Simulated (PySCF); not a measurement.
```tsv
atom	x (Å)	y (Å)	z (Å)
C	1.7700	0.0084	0.3831
C	0.6662	0.4462	-0.1988
C	0.2466	1.7702	-0.3661
N	-0.1236	2.8444	-0.5244
S	-0.4926	-0.8375	-0.9352
O	0.1137	-2.1178	-0.6069
C	-1.7681	-0.6140	0.2592
F	-2.6265	0.3848	0.0316
H	2.4955	0.6669	0.8320
H	1.9582	-1.0540	0.4199
H	-2.2340	-1.4949	0.6797
```

Geometry: GFN2-xTB.

The calculation used UKS B3LYP, pcH-1 on C F H N O S, non-relativistic, mean-field spin-orbit, GIAO (PySCF).

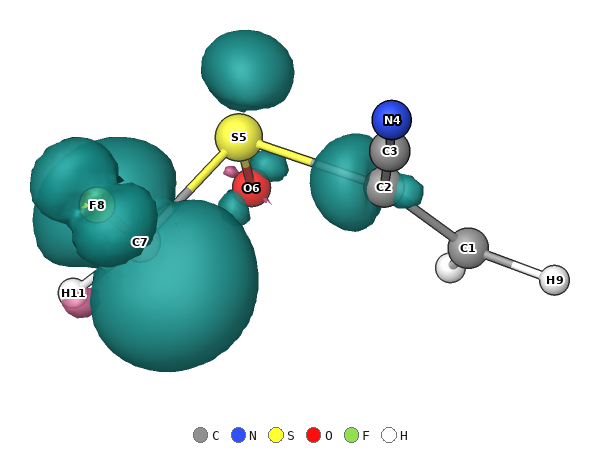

C4H3FNOS (doublet). Isosurfaces of the spin density at +0.03 (teal) and −0.03 e/Å³ (pink), seen from one side.

> Where is the unpaired spin?

The unpaired spin (1 electron) lies mostly on C7 (about 0.7), F8 (about 0.1) and S5 (about 0.1), in electrons by Hirshfeld's partition.

Time and hardware: the PySCF run behind this (11 atoms in its input) needed 59 s of wall time on one thread of Arm Neoverse V2, with a peak memory of 0.92 GiB. The host was shared with other jobs, which can slow a run.
